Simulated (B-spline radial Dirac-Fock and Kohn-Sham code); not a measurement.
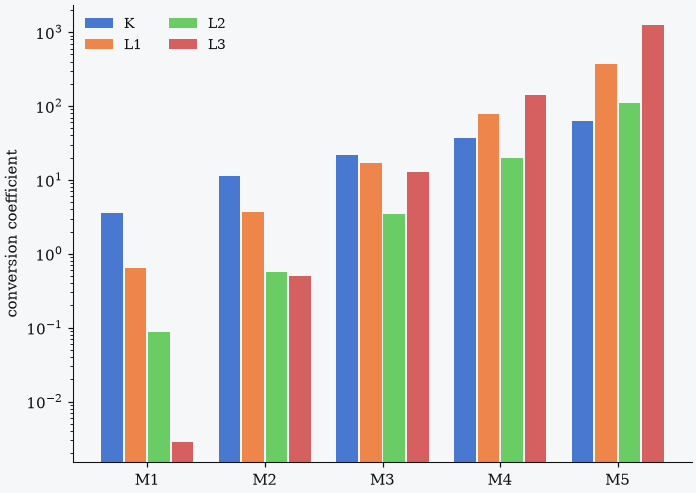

Internal conversion coefficients by shell for magnetic multipoles at a transition energy of 200 keV (K and L shells). Species: curium (Z = 96). The calculation used a Dirac–Hartree–Slater potential of the neutral atom, no hole, surface-current nucleus (a radial B-spline solver).

What are the L1 : L2 : L3 ratios for M1?

222 : 30.6 : 1.

How does the sum of the shells shown change with multipole order?

From 4.24 for M1 to 1780 for M5.

Which of the shells shown converts most for M1?

K, with α = 3.52 out of 4.24 for those shown.
